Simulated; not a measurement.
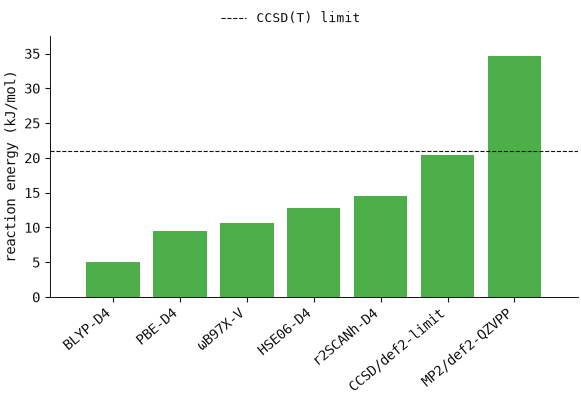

Electronic reaction energy of GeN₂H₆ ([NH2][GeH2][NH2]) + CH₃ ([CH3]) [doublet] → GeN₂H₅ ([NH][GeH2][NH2]) [doublet] + CH₄ (C) (SMILES in brackets) at several levels (functionals in def2-TZVPP unless a basis is named), isolated molecules at PBE0-D4 triple-zeta geometries, minima by their frequencies, no zero-point or thermal terms. The line is frozen-core CCSD(T) at the basis limit (MP2 extrapolated from triple and quadruple zeta, plus CCSD(T) less MP2 in a smaller set). The distance of MP2/def2-QZVPP to the limit includes basis error. The limit lies 4.7 kJ/mol from CCSD(T)/def2-TZVPP, so the line itself is uncertain by a part of that.

Q: What range do the values span, the line included?

A: From 5.1 kJ/mol (BLYP-D4) to 34.7 kJ/mol (MP2/def2-QZVPP).

Q: Which level comes closest to the line (CCSD(T) limit), and which misses most?

A: Closest CCSD/def2-limit (20.3 kJ/mol), against 21.0 kJ/mol; farthest BLYP-D4 (5.1 kJ/mol).

Note: no scalar relativity up to krypton; outer-core shells are correlated without core-valence functions, which makes the correlated values less sure.
